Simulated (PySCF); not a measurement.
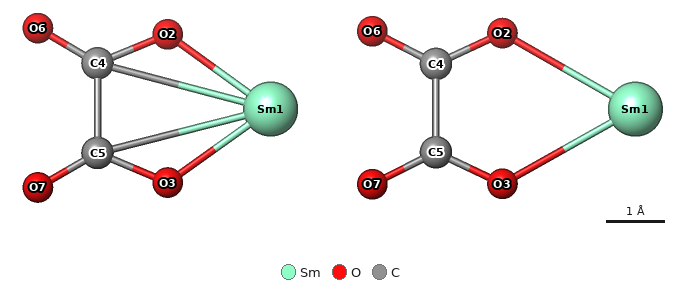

Two geometries of SmC₂O₄, drawn at one scale. One is the start of a relaxation, the other its converged end. A ball-and-stick model, seen at a tilt.

These are results of RKS PBE0, Sm lcecp-0-SVP with ECP52, O def2-SVP, C def2-SVP; non-relativistic Hamiltonian with scalar-relativistic core potentials; density fitting in PySCF 2.14.0, not measurements. (symmetry kept (C2v))

> Which geometry has the lower energy?

The left one is the relaxed one. After 7 geometry steps the energy has fallen by 1.793 eV. Largest force component: 4.6 eV/Å at the start, 0.0054 eV/Å at the end. The largest move after the best rigid fit is that of Sm1, 0.43 Å. Largest moves by element: Sm 0.43 Å, O 0.11 Å, C 0.03 Å. Near-neighbour distances that change, for instance: Sm1–O2 2.657 → 2.210 Å, Sm1–C4 3.538 → 3.098 Å, O2–C4 1.275 → 1.320 Å, C4–O6 1.239 → 1.201 Å. Among the angles between lasting bonds that change: O2–Sm1–O3 60.1° → 72.6°, Sm1–O3–C5 124.4° → 120.6°, C4–C5–O7 117.4° → 120.8°.

Timing: the PySCF run behind this (7 atoms in its input) took 41 s on 2 threads of Arm Neoverse V1. The host was shared, so the time is rough.
